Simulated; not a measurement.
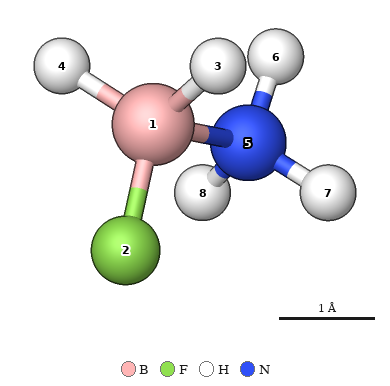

The input geometry (ball-and-stick view, seen at a tilt; atoms are numbered from 1 in the order of the input).

# BNH₅F: nudged elastic band

- system: BNH₅F
- method: RKS PBE/def2-TZVP

One setting was made poor on purpose. It belongs to a series of runs on one base structure; here: band between the two ends. Figures and captions count atoms from 1; the log counts them from 0 in places.

The input:
```yaml
crystal:
  periodic: [false, false, false]
  atoms:
    - { symbol: B, position_ang: [0.023529, -0.137471, 0.161287] }
    - { symbol: F, position_ang: [0.244276, 0.678698, 1.289721] }
    - { symbol: H, position_ang: [0.940568, -0.131559, -0.647138] }
    - { symbol: H, position_ang: [-1.094004, -0.029568, -0.322909] }
    - { symbol: "N", position_ang: [0.047813, -1.681718, 0.796738] }
    - { symbol: H, position_ang: [-0.104487, -2.384536, 0.067378] }
    - { symbol: H, position_ang: [0.950448, -1.868212, 1.245941] }
    - { symbol: H, position_ang: [-0.684542, -1.785132, 1.506983] }
basis:
  gaussian: { orbitals: def2-TZVP }
hamiltonian:
  xc: pbe
neb:
  order_check: false
  images: 3
  f_tol: 0.05
  max_iterations: 60
  climbing: false
  final_atoms:
    - { symbol: B, position_ang: [0.08439027, -0.57339458, -0.53463733] }
    - { symbol: F, position_ang: [-0.34009106, -0.11797461, 2.76400744] }
    - { symbol: H, position_ang: [1.0735011, 0.05211076, -0.79813044] }
    - { symbol: H, position_ang: [-0.98955677, -0.33185815, -1.01144711] }
    - { symbol: "N", position_ang: [0.18159925, -1.61732632, 0.40364264] }
    - { symbol: H, position_ang: [-0.58431559, -2.26055683, 0.58804121] }
    - { symbol: H, position_ang: [1.07361344, -1.95250211, 0.75903366] }
    - { symbol: H, position_ang: [-0.17553965, -0.53799615, 1.92749094] }
  initial_path:
    images:
      - { positions_ang: [[0.023529, -0.137471, 0.161287], [0.244276, 0.678698, 1.289721], [0.940568, -0.131559, -0.647138], [-1.094004, -0.029568, -0.322909], [0.047813, -1.681718, 0.796738], [-0.104487, -2.384536, 0.067378], [0.950448, -1.868212, 1.245941], [-0.684542, -1.785132, 1.506983]] }
      - { positions_ang: [[-0.01527087, -0.0770687, 0.06965178], [0.11729233, 0.35337019, 1.4682745], [0.94990799, -0.05969155, -0.64613276], [-1.09650854, -0.05346752, -0.45545071], [0.08194422, -1.71551235, 0.70018202], [-0.24330992, -2.46377311, 0.08786999], [0.83116881, -1.9083121, 1.35173586], [-0.30162302, -1.41504287, 1.52187033]] }
      - { positions_ang: [[-0.05407073, -0.01666639, -0.02198344], [-0.00969135, 0.02804238, 1.64682799], [0.95924799, 0.0121759, -0.64512752], [-1.09901308, -0.07736703, -0.58799242], [0.11607544, -1.74930671, 0.60362603], [-0.38213284, -2.54301022, 0.10836198], [0.71188962, -1.94841219, 1.45753071], [0.08129596, -1.04495373, 1.53675766]] }
      - { positions_ang: [[0.01515977, -0.29503049, -0.27831039], [-0.1748912, -0.04496612, 2.20541771], [1.01637455, 0.03214333, -0.72162898], [-1.04428493, -0.20461259, -0.79971976], [0.14883735, -1.68331651, 0.50363434], [-0.48322422, -2.40178353, 0.34820159], [0.89275153, -1.95045715, 1.10828219], [-0.04712185, -0.79147494, 1.7321243]] }
      - { positions_ang: [[0.08439027, -0.57339458, -0.53463733], [-0.34009106, -0.11797461, 2.76400744], [1.0735011, 0.05211076, -0.79813044], [-0.98955677, -0.33185815, -1.01144711], [0.18159925, -1.61732632, 0.40364264], [-0.58431559, -2.26055683, 0.58804121], [1.07361344, -1.95250211, 0.75903366], [-0.17553965, -0.53799615, 1.92749094]] }
```

Machine: 4 threads of Arm Neoverse V2, 24 GiB of memory available, shared host.

Launched with:
```bash
dft run input.yaml --threads 4 --pin off --max-ram 5120MiB --backend cpu --events-out ev --progress --plain --runs-dir out
```

What the program printed:
```
Engine: dft, aarch64-unknown-linux-gnu
Functional definition: PBE
  parameter kappa = 0.804
  parameter beta = 0.06672455060314922
  exchange = pbe_x(kappa = kappa, mu = beta*pi^2/3)
  correlation = pbe_c(beta = beta)
700 factors; their error is unknown
mean field evaluation 1: about -4954.7920 eV, gradient 6.5e1 eV
mean field evaluation 2: about -4940.1457 eV, gradient 1.1e2 eV
mean field evaluation 4: about -4962.6653 eV, gradient 8.5e0 eV
mean field evaluation 8: about -4962.7631 eV, gradient 3.2e-1 eV
mean field evaluation 16: about -4962.7633 eV, gradient 6.6e-6 eV
mean field -4962.76326061 eV, -182.3781859457 hartree, gradient 6.6e-6 eV, S^2 0.000000; 0 other end points of the search recorded, 0 dependent functions left out
the calculation of the forces begins
reference -4962.76329716 eV, -182.3781872889 hartree; 13, 13 occupied and 110, 110 virtual orbitals, 700 factors
700 factors; their error is unknown
mean field evaluation 32: about -4962.0057 eV, gradient 1.2e-5 eV
mean field -4962.00569733 eV, -182.3503460086 hartree, gradient 1.2e-5 eV, S^2 0.000000; 0 other end points of the search recorded, 0 dependent functions left out
[... from here on the field's lines of each further geometry are left out, up to the last ...]
NEB iter   1: max|band force component| = 5.239e0 eV/Å  barrier→ = 4.4874 eV  barrier← = 3.7298 eV  Δτ_max = 0.2000 Å  (132 SCF iters)
NEB iter   2: max|band force component| = 2.557e0 eV/Å  barrier→ = 2.2819 eV  barrier← = 1.5244 eV  Δτ_max = 0.2000 Å  (109 SCF iters)
NEB iter   3: max|band force component| = 1.549e0 eV/Å  barrier→ = 1.5836 eV  barrier← = 0.8261 eV  Δτ_max = 0.1986 Å  (86 SCF iters)
NEB iter   4: max|band force component| = 8.396e-1 eV/Å  barrier→ = 1.3343 eV  barrier← = 0.5768 eV  Δτ_max = 0.1455 Å  (86 SCF iters)
NEB iter   5: max|band force component| = 3.641e-1 eV/Å  barrier→ = 1.1750 eV  barrier← = 0.4174 eV  Δτ_max = 0.1298 Å  (86 SCF iters)
NEB iter   6: max|band force component| = 4.055e-1 eV/Å  barrier→ = 1.0951 eV  barrier← = 0.3376 eV  Δτ_max = 0.0642 Å  (87 SCF iters)
NEB iter   7: max|band force component| = 6.554e-1 eV/Å  barrier→ = 0.9813 eV  barrier← = 0.2237 eV  Δτ_max = 0.0326 Å  (89 SCF iters)
NEB iter   8: max|band force component| = 3.448e-1 eV/Å  barrier→ = 0.9542 eV  barrier← = 0.1966 eV  Δτ_max = 0.0278 Å  (93 SCF iters)
NEB iter   9: max|band force component| = 9.488e-2 eV/Å  barrier→ = 0.9790 eV  barrier← = 0.2214 eV  Δτ_max = 0.0036 Å  (92 SCF iters)
the calculation of the forces begins
reference -4961.91108676 eV, -182.3468691345 hartree; 13, 13 occupied and 110, 110 virtual orbitals, 700 factors
700 factors; their error is unknown
mean field -4961.78464850 eV, -182.3422226138 hartree, gradient 1.2e-5 eV, S^2 0.000000; 1 other end points of the search recorded, 0 dependent functions left out
the calculation of the forces begins
reference -4961.78468467 eV, -182.3422239430 hartree; 13, 13 occupied and 110, 110 virtual orbitals, 700 factors
NEB iter  10: max|band force component| = 4.425e-2 eV/Å  barrier→ = 0.9786 eV  barrier← = 0.2210 eV  Δτ_max = 0.0000 Å  (238 SCF iters)
```

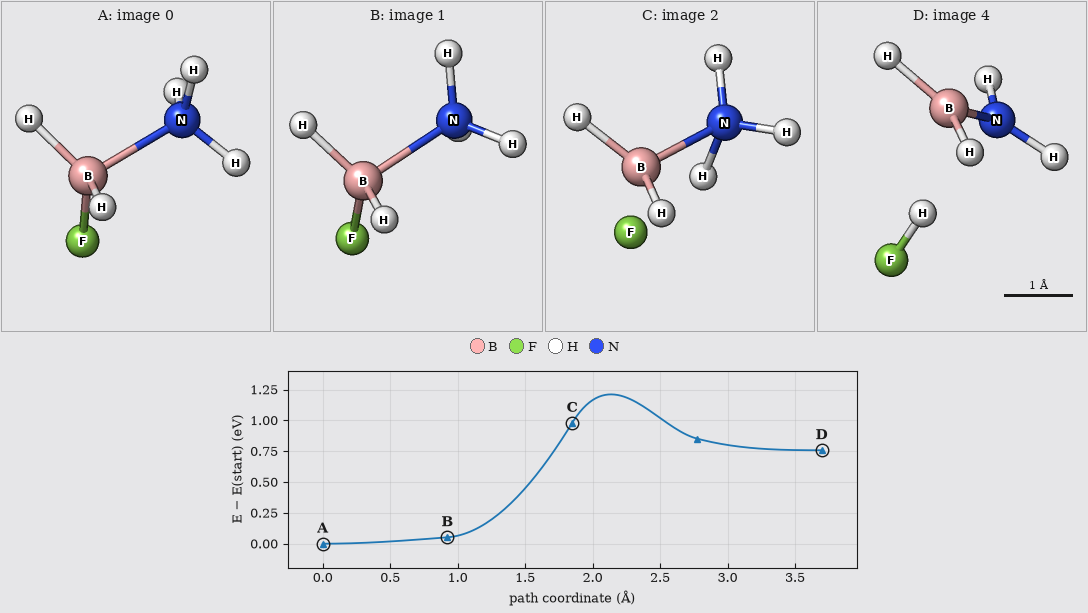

Images of the last band (counted from 0; ball-and-stick, seen at a tilt) above the energy along the path; the line is a cubic interpolation that uses the forces. The highest image is number 2, 0.979 eV above the start and 0.221 eV above the end; the end lies 0.758 eV above the start. The path is 3.70 Å long. The band converged in 10 iterations.

```
Total energy: -4961.78468467 eV, -182.3422239430 hartree
Atom 0 at     0.015152    -0.300173     0.025247 Å, force    -0.192023     0.614872     0.691082 eV/Å
Atom 1 at    -0.318689     0.314847     1.578415 Å, force     0.182766     0.212475    -1.343000 eV/Å
Atom 2 at     1.076326     0.127276    -0.361477 Å, force    -0.091811     0.046772     0.159644 eV/Å
Atom 3 at    -0.955331    -0.183868    -0.681946 Å, force    -0.002465     0.067840     0.181600 eV/Å
Atom 4 at     0.136919    -1.713384     0.697829 Å, force    -0.101476     0.072246     0.609045 eV/Å
Atom 5 at    -0.609905    -2.389132     0.529290 Å, force     0.049953     0.055917     0.001968 eV/Å
Atom 6 at     1.047723    -2.173070     0.707088 Å, force    -0.030687     0.052858     0.009564 eV/Å
Atom 7 at    -0.068593    -1.021994     1.603556 Å, force     0.185743    -1.122980    -0.309903 eV/Å
Dipole moment:     0.141288    -0.908766     0.003723 e Å
this run last wrote the band of iteration 10 to [file]
```

The last band as extended XYZ (Å, eV, eV/Å):
```
8
Properties=species:S:1:pos:R:3:forces:R:3 image=0 energy=-4962.76326
B     0.0235   -0.1375    0.1613    0.0029   0.0129   0.0085
F     0.2443    0.6787    1.2897   -0.0021  -0.0066  -0.0097
H     0.9406   -0.1316   -0.6471    0.0038  -0.0012  -0.0021
H    -1.0940   -0.0296   -0.3229   -0.0015  -0.0032   0.0015
N     0.0478   -1.6817    0.7967   -0.0062  -0.0100   0.0096
H    -0.1045   -2.3845    0.0674    0.0018   0.0078   0.0046
H     0.9504   -1.8682    1.2459   -0.0071   0.0014  -0.0047
H    -0.6845   -1.7851    1.5070    0.0084  -0.0013  -0.0076
8
Properties=species:S:1:pos:R:3:forces:R:3 image=1 energy=-4962.71160
B     0.0148   -0.1390    0.1427   -0.0054   0.0193   0.0132
F    -0.1194    0.6486    1.3097    0.0261   0.0377  -0.0305
H     1.0742    0.0203   -0.4409   -0.0037  -0.0126  -0.0149
H    -0.9802   -0.1439   -0.5655   -0.0091   0.0015   0.0153
N     0.0833   -1.6955    0.7875   -0.0021   0.0022   0.0071
H    -0.4686   -2.3742    0.2574    0.0192   0.0021  -0.0258
H     1.0389   -2.0491    0.8805    0.0023   0.0146   0.0180
H    -0.3192   -1.6066    1.7267   -0.0272  -0.0649   0.0177
8
Properties=species:S:1:pos:R:3:forces:R:3 image=2 energy=-4961.78465
B     0.0152   -0.3002    0.0252   -0.1920   0.6149   0.6911
F    -0.3187    0.3148    1.5784    0.1828   0.2125  -1.3430
H     1.0763    0.1273   -0.3615   -0.0918   0.0468   0.1596
H    -0.9553   -0.1839   -0.6819   -0.0025   0.0678   0.1816
N     0.1369   -1.7134    0.6978   -0.1015   0.0722   0.6090
H    -0.6099   -2.3891    0.5293    0.0500   0.0559   0.0020
H     1.0477   -2.1731    0.7071   -0.0307   0.0529   0.0096
H    -0.0686   -1.0220    1.6036    0.1857  -1.1230  -0.3099
8
Properties=species:S:1:pos:R:3:forces:R:3 image=3 energy=-4961.91105
B     0.0674   -0.5380   -0.2976    0.0307  -0.0943  -0.1293
F    -0.3352    0.2314    2.2014   -0.0142  -0.0211   0.2275
H     1.0536    0.1203   -0.4674    0.0116  -0.0145  -0.0335
H    -1.0160   -0.2121   -0.6910   -0.0014  -0.0110  -0.0230
N     0.1871   -1.7567    0.4134    0.0075  -0.0166  -0.1027
H    -0.5801   -2.4189    0.4945    0.0032  -0.0070  -0.0113
H     1.0873   -2.1579    0.6625    0.0053   0.0007   0.0057
H    -0.1404   -0.6075    1.7821   -0.0427   0.1638   0.0665
8
Properties=species:S:1:pos:R:3:forces:R:3 image=4 energy=-4962.00570
B     0.0844   -0.5734   -0.5346   -0.0002   0.0020  -0.0070
F    -0.3401   -0.1180    2.7640    0.0010  -0.0020  -0.0033
H     1.0735    0.0521   -0.7981   -0.0010   0.0005   0.0011
H    -0.9896   -0.3319   -1.0114    0.0006   0.0014   0.0017
N     0.1816   -1.6173    0.4036   -0.0017   0.0088  -0.0021
H    -0.5843   -2.2606    0.5880   -0.0105  -0.0087   0.0021
H     1.0736   -1.9525    0.7590    0.0130  -0.0044   0.0053
H    -0.1755   -0.5380    1.9275   -0.0012   0.0023   0.0022
```

Summary:

```tsv
quantity	value
outcome	converged
highest image above the start	0.979 eV
highest image above the end	0.221 eV
wall time	19 s (CPU time 70 s)
peak memory	0.17 GiB
```

Remarks:

A deliberately poor setting: few images. Whether the highest image is a saddle point, and of what order, was not checked.
